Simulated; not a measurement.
**Frequency calculation of GaH$_{2}$ClO**

The run: frequency calculation of GaH$_{2}$ClO, SMILES [OH][GaH][Cl]. Method and program: CCSD(T)/cc-pVDZ, RHF.

The run did not end well. The geometry was optimised with CCSD(T)/cc-pVDZ.

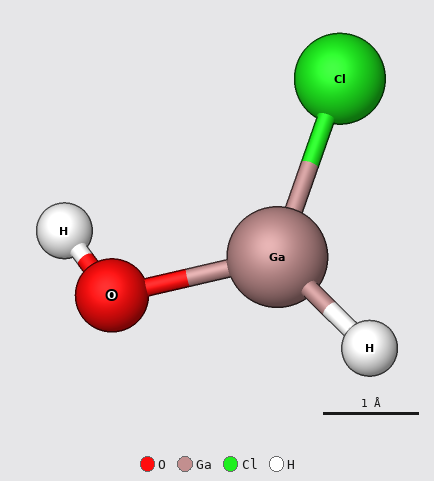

**Figure 1.** The structure (ball-and-stick view, seen at a tilt). Sticks mark near contacts. Bond lengths as drawn: Cl–Ga 2.17 Å, Ga–H 1.55 Å, Ga–O 1.79 Å and H–O 0.97 Å.

The input:
```yaml
crystal:
  periodic: [false, false, false]
  atoms:
    - symbol: O
      position_ang: [-1.164848, 0.537189, -0.503334]
    - symbol: Ga
      position_ang: [0.472046, 0.194762, 0.148189]
    - symbol: Cl
      position_ang: [0.965070, -1.885425, 0.521482]
    - symbol: H
      position_ang: [-1.693135, -0.264680, -0.631908]
    - symbol: H
      position_ang: [1.470868, 1.344454, 0.424072]
basis:
  gaussian: {orbitals: cc-pVDZ}
total_charge: 0
correlation: {method: ccsd_t}
accuracy: high
scf: {omitted_lower_state_checks: [cluster_reference]}
phonons: {temperatures: {t_min: 298.15, t_max: 298.15, t_step: 1}}
```

Run on 1 thread of Arm Neoverse V1, 112 GiB of memory available, shared host.

Launch command:
```bash
dft run run.yaml --threads 1 --pin off --max-ram 3480MiB --events-out events.jsonl --progress --plain --runs-dir runs
```

Log:
```
Functional definition: HF
  name "HF"
  exchange = exact_x
  correlation = 0
these checks for a lower state are left out or cut short: cluster_reference
1529 factors; integrals over basis functions are off by at most 3.0e-9 eV
mean field evaluation 1: about -66905.3003 eV, gradient 3.7e1 eV
mean field evaluation 2: about -66905.3996 eV, gradient 3.7e1 eV
mean field evaluation 4: about -66908.2893 eV, gradient 2.3e0 eV
mean field evaluation 8: about -66908.3211 eV, gradient 1.3e-1 eV
mean field evaluation 16: about -66908.3212 eV, gradient 2.6e-7 eV
mean field -66908.32123833 eV, -2458.8354534195 hartree, gradient 1.2e-8 eV, S^2 0.000000; 0 other end points of the search recorded, 0 dependent functions left out
15 core orbitals not correlated: weight in the atoms' cores, before any rotation towards them, 1.000 or more for the frozen orbitals, at most 0.000 for the correlated occupied ones
reference -66908.32123833 eV, -2458.8354534195 hartree; 14, 14 occupied and 40, 40 virtual orbitals, 1529 factors
second order -11.11817382 eV of doubles, -0.00000000 eV of singles
cycle   1  -11.41309232 eV  change   -2.9e-1 eV  update   8.8e-2
cycle   2  -11.69185058 eV  change   -2.8e-1 eV  update   2.7e-2
cycle   3  -11.77904092 eV  change   -8.7e-2 eV  update   1.7e-2
cycle   4  -11.77674076 eV  change    2.3e-3 eV  update   4.8e-3
cycle   5  -11.77385343 eV  change    2.9e-3 eV  update   2.1e-3
cycle   6  -11.77420064 eV  change   -3.5e-4 eV  update   6.7e-4
cycle   7  -11.77403446 eV  change    1.7e-4 eV  update   2.2e-4
cycle   8  -11.77401636 eV  change    1.8e-5 eV  update   6.6e-5
cycle   9  -11.77404352 eV  change   -2.7e-5 eV  update   2.3e-5
cycle  10  -11.77403860 eV  change    4.9e-6 eV  update   9.1e-6
cycle  11  -11.77404059 eV  change   -2.0e-6 eV  update   3.2e-6
cycle  12  -11.77404327 eV  change   -2.7e-6 eV  update   1.1e-6
cycle  13  -11.77404324 eV  change    3.6e-8 eV  update   3.8e-7
cycle  14  -11.77404339 eV  change   -1.5e-7 eV  update   1.2e-7
cycle  15  -11.77404331 eV  change    8.2e-8 eV  update   4.7e-8
cycle  16  -11.77404329 eV  change    1.5e-8 eV  update   2.7e-8
cycle  17  -11.77404196 eV  change    1.3e-6 eV  update   1.3e-7
cycle  18  -11.77404188 eV  change    7.3e-8 eV  update   3.4e-8
cycle  19  -11.77404183 eV  change    5.7e-8 eV  update   1.2e-8
cycle  20  -11.77404182 eV  change    1.0e-8 eV  update   3.5e-9
cycle  21  -11.77404182 eV  change   2.3e-10 eV  update   1.1e-9
perturbative correction -0.28202062 eV, -0.0103640665 hartree
the calculation of the forces begins
these checks for a lower state are left out or cut short: starts, cluster_reference, orbital_swaps, neighbouring_geometries, increment
1529 factors; integrals over basis functions are off by at most 3.0e-9 eV
mean field -66908.32093124 eV, -2458.8354421341 hartree, gradient 1.7e-8 eV, S^2 0.000000; 0 other end points of the search recorded, 0 dependent functions left out
[... from here on the field's lines of each further geometry are left out, up to the last ...]
15 core orbitals not correlated: weight in the atoms' cores, before any rotation towards them, 1.000 or more for the frozen orbitals, at most 0.000 for the correlated occupied ones
reference -66908.32100519 eV, -2458.8354448520 hartree; 14, 14 occupied and 40, 40 virtual orbitals, 1529 factors
second order -11.11839586 eV of doubles, -0.00000000 eV of singles
cycle   1  -11.41325185 eV  change   -2.9e-1 eV  update   8.8e-2
cycle   2  -11.69204448 eV  change   -2.8e-1 eV  update   2.7e-2
cycle   3  -11.77925454 eV  change   -8.7e-2 eV  update   1.7e-2
cycle   4  -11.77695478 eV  change    2.3e-3 eV  update   4.8e-3
cycle   5  -11.77406778 eV  change    2.9e-3 eV  update   2.1e-3
cycle   6  -11.77441502 eV  change   -3.5e-4 eV  update   6.7e-4
cycle   7  -11.77424861 eV  change    1.7e-4 eV  update   2.2e-4
cycle   8  -11.77423052 eV  change    1.8e-5 eV  update   6.6e-5
cycle   9  -11.77425773 eV  change   -2.7e-5 eV  update   2.3e-5
cycle  10  -11.77425264 eV  change    5.1e-6 eV  update   9.1e-6
cycle  11  -11.77425455 eV  change   -1.9e-6 eV  update   3.2e-6
cycle  12  -11.77425725 eV  change   -2.7e-6 eV  update   1.1e-6
cycle  13  -11.77425746 eV  change   -2.1e-7 eV  update   3.8e-7
cycle  14  -11.77425757 eV  change   -1.1e-7 eV  update   1.2e-7
cycle  15  -11.77425753 eV  change    4.3e-8 eV  update   4.8e-8
cycle  16  -11.77425752 eV  change    1.2e-8 eV  update   2.6e-8
cycle  17  -11.77425665 eV  change    8.7e-7 eV  update   1.2e-7
cycle  18  -11.77425659 eV  change    5.6e-8 eV  update   3.1e-8
cycle  19  -11.77425655 eV  change    4.1e-8 eV  update   9.8e-9
cycle  20  -11.77425654 eV  change    4.2e-9 eV  update   3.4e-9
cycle  21  -11.77425654 eV  change  -3.2e-10 eV  update  8.3e-10
perturbative correction -0.28203346 eV, -0.0103645384 hartree
the calculation of the forces begins
these checks for a lower state are left out or cut short: starts, cluster_reference, orbital_swaps, neighbouring_geometries, increment
1529 factors; integrals over basis functions are off by at most 3.0e-9 eV
mean field -66908.32124828 eV, -2458.8354537851 hartree, gradient 5.8e-8 eV, S^2 0.000000; 0 other end points of the search recorded, 0 dependent functions left out
15 core orbitals not correlated: weight in the atoms' cores, before any rotation towards them, 1.000 or more for the frozen orbitals, at most 0.000 for the correlated occupied ones
reference -66908.32124828 eV, -2458.8354537851 hartree; 14, 14 occupied and 40, 40 virtual orbitals, 1529 factors
second order -11.11802373 eV of doubles, -0.00000000 eV of singles
cycle   1  -11.41297984 eV  change   -2.9e-1 eV  update   8.8e-2
cycle   2  -11.69177825 eV  change   -2.8e-1 eV  update   2.7e-2
cycle   3  -11.77899652 eV  change   -8.7e-2 eV  update   1.7e-2
cycle   4  -11.77669327 eV  change    2.3e-3 eV  update   4.8e-3
cycle   5  -11.77380758 eV  change    2.9e-3 eV  update   2.1e-3
cycle   6  -11.77415494 eV  change   -3.5e-4 eV  update   6.7e-4
cycle   7  -11.77398858 eV  change    1.7e-4 eV  update   2.2e-4
cycle   8  -11.77397049 eV  change    1.8e-5 eV  update   6.6e-5
cycle   9  -11.77399765 eV  change   -2.7e-5 eV  update   2.3e-5
cycle  10  -11.77399249 eV  change    5.2e-6 eV  update   9.1e-6
cycle  11  -11.77399444 eV  change   -2.0e-6 eV  update   3.2e-6
cycle  12  -11.77399699 eV  change   -2.5e-6 eV  update   1.1e-6
cycle  13  -11.77399718 eV  change   -1.9e-7 eV  update   3.8e-7
cycle  14  -11.77399736 eV  change   -1.8e-7 eV  update   1.2e-7
cycle  15  -11.77399726 eV  change    9.8e-8 eV  update   4.7e-8
cycle  16  -11.77399724 eV  change    2.2e-8 eV  update   2.6e-8
cycle  17  -11.77399645 eV  change    7.8e-7 eV  update   1.2e-7
cycle  18  -11.77399638 eV  change    6.9e-8 eV  update   3.0e-8
cycle  19  -11.77399635 eV  change    3.4e-8 eV  update   9.8e-9
cycle  20  -11.77399634 eV  change    4.8e-9 eV  update   3.1e-9
cycle  21  -11.77399634 eV  change   5.4e-10 eV  update   1.0e-9
perturbative correction -0.28203376 eV, -0.0103645495 hartree
the calculation of the forces begins
```

Outcome:

| quantity | value |
| --- | --- |
| outcome | stopped at the time limit |
| wall time | 14 min |
| peak memory | 0.38 GiB |

Diagnosis:

The run was cut off by its time limit, so the output is incomplete.
